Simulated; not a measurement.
# Calculations on BH2SeOCl

### Relaxation

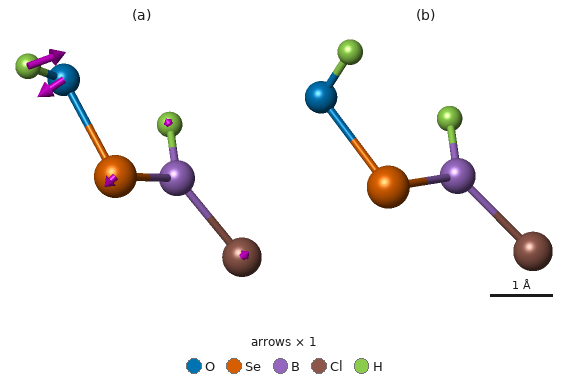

The structure of BH₂SeOCl before (left) and after (right) a relaxation, at one scale. The purple arrows give the displacements, at their true length.

Style: ball-and-stick. Shown from a free direction.

The run was meant to prepare an end point of a later path (hydrogen shift) calculation, from a guessed geometry; whether the relaxed structure still is that end point isn't judged here.

Theory: RKS revPBE-D4/def2-SVP. Set-up: no spin polarisation; force threshold 0.02 eV/Å; at most 50 steps.

> Describe what moved and what it gained.

After 15 accepted moves (18 points after the start) the energy has fallen by 19.2 kJ/mol. Largest force component: 1.7 eV/Å at the start, 0.0084 eV/Å at the end. The line search rejected the trial steps at points 6, 11, 15 of the run, counted from 0. The largest move after the best rigid fit is that of an H atom, 0.70 Å. Largest moves by element: H 0.70 Å, O 0.53 Å, Se 0.25 Å, Cl 0.16 Å, B 0.07 Å. Near-neighbour distances that change, for instance: B–Cl 1.704 → 1.768 Å, B–H 1.168 → 1.210 Å, B–Se 1.884 → 1.926 Å, O–Se 1.831 → 1.854 Å. Bond angles that change, for instance: Se–O–H 109.2° → 104.3°, O–Se–B 95.2° → 99.3°. Among other motions, groups turn about O–Se by about 90°. The run took 21 s on 2 threads of Intel(R) Xeon(R) Platinum 8488C (Sapphire Rapids), on a shared host, peak memory 0.16 GiB.

### Relaxation

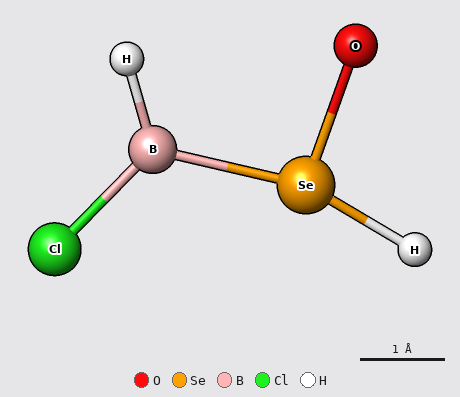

Starting structure of BH₂SeOCl. The picture is a ball-and-stick view, seen at a tilt.

The run was meant to prepare an end point of a later path (hydrogen shift) calculation, from a guessed geometry; whether the relaxed structure still is that end point isn't judged here.

Computed with an electronic-structure code, RKS revPBE-D4/def2-SVP.

Input
```yaml
crystal:
  periodic: [false, false, false]
  atoms:
    - { symbol: O, position_ang: [-0.21274, 1.64944, -0.29876] }
    - { symbol: Se, position_ang: [0.31233, 0.07615, -1.0744] }
    - { symbol: B, position_ang: [0.04219, -0.97401, 0.46614] }
    - { symbol: Cl, position_ang: [0.36852, -2.64532, 0.41697] }
    - { symbol: H, position_ang: [0.65938, 0.49937, -2.50315] }
    - { symbol: H, position_ang: [-0.34761, -0.46096, 1.44011] }
basis:
  gaussian: { orbitals: def2-SVP }
hamiltonian:
  xc: revpbe
  dispersion: d4
relax:
  f_tol: 0.02
  max_steps: 50
```

Run as
```bash
dft run input.yaml --threads 2 --pin off --max-ram 3072MiB --backend cpu --events-out ev --progress --plain --runs-dir out
```

Q: Predict the outcome.

A: Over 14 geometry steps the energy falls by 204.6 kJ/mol. The largest force component goes from 5.3 to 0.0087 eV/Å. The atom that moves furthest after the best rigid fit is H5 (1.07 Å). By element the largest moves are H 1.07 Å, Se 0.73 Å, O 0.42 Å, Cl 0.37 Å, B 0.13 Å. Among the contacts that change: Se2–B3 1.884 → 2.050 Å, O1–Se2 1.831 → 1.667 Å, B3–Cl4 1.704 → 1.749 Å, B3–H6 1.168 → 1.210 Å. Bond angles that change, for instance: B3–Se2–H5 161.9° → 83.1°, O1–Se2–B3 95.2° → 106.9°, O1–Se2–H5 102.9° → 110.1°.

The structure at the end:

```xyz
6

O     0.0270    1.9546   -0.4487
Se    0.8254    0.5443   -0.8411
B     0.0414   -0.9346    0.3427
Cl    0.6009   -2.5796    0.1413
H     0.0586   -0.2107   -1.9699
H    -0.7311   -0.6293    1.2226
```

After the run, drawn alike:

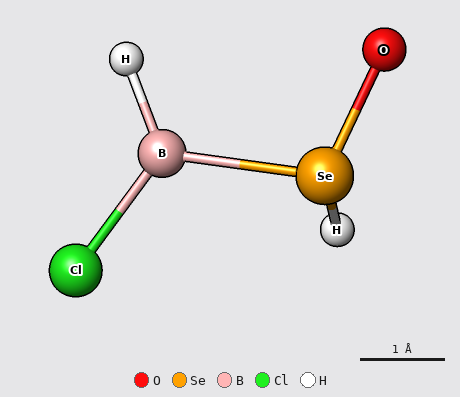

### Path

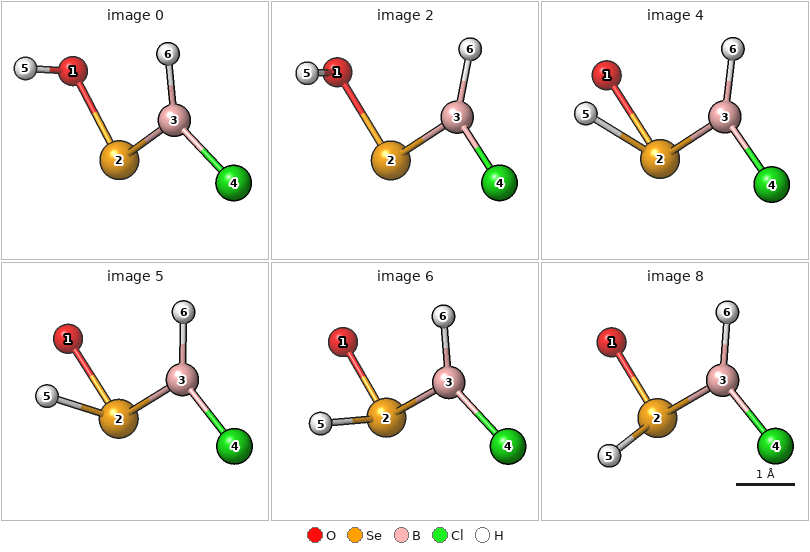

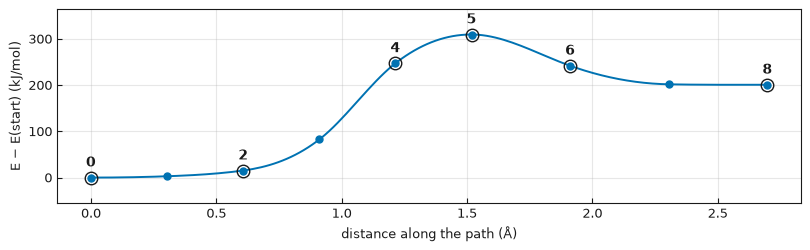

A search for the minimum-energy path of BH₂SeOCl by the nudged elastic band. Images are numbered from 0 (start) to 8 (end). A ball-and-stick model, seen from a free direction.

All numbers below come from RKS revPBE-D4/def2-SVP.

The input:
```yaml
crystal:
  periodic: [false, false, false]
  atoms:
    - { symbol: O, position_ang: [0.249021, 1.828658, -0.440989] }
    - { symbol: Se, position_ang: [0.617492, 0.127464, -1.080658] }
    - { symbol: B, position_ang: [0.036263, -0.908971, 0.434669] }
    - { symbol: Cl, position_ang: [0.239902, -2.663956, 0.377419] }
    - { symbol: H, position_ang: [-0.686191, 1.982297, -0.68763] }
    - { symbol: H, position_ang: [-0.456497, -0.365492, 1.397199] }
basis:
  gaussian: { orbitals: def2-SVP }
hamiltonian:
  xc: revpbe
  dispersion: d4
neb:
  order_check: false
  images: 7
  f_tol: 0.05
  max_iterations: 60
  final_atoms:
    - { symbol: O, position_ang: [0.66732309, 2.1742897, -0.01593814] }
    - { symbol: Se, position_ang: [0.54117665, 0.7323506, -0.84384815] }
    - { symbol: B, position_ang: [0.0074364, -0.6972048, 0.52523292] }
    - { symbol: Cl, position_ang: [-0.28916417, -2.33368752, -0.01676173] }
    - { symbol: H, position_ang: [-0.92051957, 0.52857991, -1.34790752] }
    - { symbol: H, position_ang: [-0.00626239, -0.40432789, 1.69923262] }
  initial_path:
    images:
      - { positions_ang: [[0.249021, 1.828658, -0.440989], [0.617492, 0.127464, -1.080658], [0.036263, -0.908971, 0.434669], [0.239902, -2.663956, 0.377419], [-0.686191, 1.982297, -0.68763], [-0.456497, -0.365492, 1.397199]] }
      - { positions_ang: [[0.13251083, 1.8164229, -0.28849349], [0.48335182, 0.17425159, -1.03249596], [0.03663622, -0.91412074, 0.45748341], [0.24624699, -2.64452421, 0.33319047], [-0.52004679, 1.97834829, -0.92089962], [-0.37870907, -0.41037783, 1.45122519]] }
      - { positions_ang: [[0.01600065, 1.8041878, -0.13599799], [0.34921164, 0.22103918, -0.98433393], [0.03700944, -0.91927047, 0.48029782], [0.25259199, -2.62509241, 0.28896195], [-0.35390258, 1.97439957, -1.15416923], [-0.30092115, -0.45526367, 1.50525138]] }
      - { positions_ang: [[-0.10050952, 1.7919527, 0.01649752], [0.21507147, 0.26782678, -0.93617189], [0.03738267, -0.92442021, 0.50311223], [0.25893698, -2.60566062, 0.24473342], [-0.18775837, 1.97045086, -1.38743885], [-0.22313322, -0.5001495, 1.55927757]] }
      - { positions_ang: [[-0.2170197, 1.7797176, 0.16899302], [0.08093129, 0.31461437, -0.88800985], [0.03775589, -0.92956995, 0.52592664], [0.26528197, -2.58622883, 0.20050489], [-0.02161416, 1.96650214, -1.62070846], [-0.1453453, -0.54503534, 1.61330376]] }
      - { positions_ang: [[0.004066, 1.87836063, 0.12276023], [0.19599263, 0.41904843, -0.87696943], [0.03017601, -0.87147866, 0.52575321], [0.12667044, -2.5230935, 0.14618824], [-0.24634051, 1.60702159, -1.55250823], [-0.11057457, -0.50985848, 1.63478597]] }
      - { positions_ang: [[0.22515169, 1.97700365, 0.07652744], [0.31105397, 0.52348249, -0.865929], [0.02259614, -0.81338737, 0.52557978], [-0.0119411, -2.45995817, 0.09187158], [-0.47106686, 1.24754103, -1.48430799], [-0.07580384, -0.47468162, 1.65626819]] }
      - { positions_ang: [[0.44623739, 2.07564668, 0.03029465], [0.42611531, 0.62791654, -0.85488857], [0.01501627, -0.75529609, 0.52540635], [-0.15055264, -2.39682285, 0.03755493], [-0.69579321, 0.88806047, -1.41610776], [-0.04103312, -0.43950475, 1.6777504]] }
      - { positions_ang: [[0.66732309, 2.1742897, -0.01593814], [0.54117665, 0.7323506, -0.84384815], [0.0074364, -0.6972048, 0.52523292], [-0.28916417, -2.33368752, -0.01676173], [-0.92051957, 0.52857991, -1.34790752], [-0.00626239, -0.40432789, 1.69923262]] }
```

Run as
```bash
dft run input.yaml --threads 2 --pin off --max-ram 3072MiB --backend cpu --events-out ev --progress --plain --runs-dir out
```

Describe the mechanism and the energy profile.

Answer. The highest point, image 5, lies 309.4 kJ/mol above the start and 108.7 kJ/mol above the end; the end is at +200.7 kJ/mol relative to the start. A hydrogen atom shifts from one atom to another. Breaking: O1–H5 (0.98 → 1.77 at the top → 2.65 Å). Forming: Se2–H5 (2.30 → 1.51 at the top → 1.56 Å). The band is converged. At the top, the vibrational analysis gives one imaginary mode (1184i cm⁻¹), as a transition state must have.

The run took 97 s on 2 threads of Intel(R) Xeon(R) Platinum 8488C (Sapphire Rapids), on a shared host, peak memory 0.15 GiB.
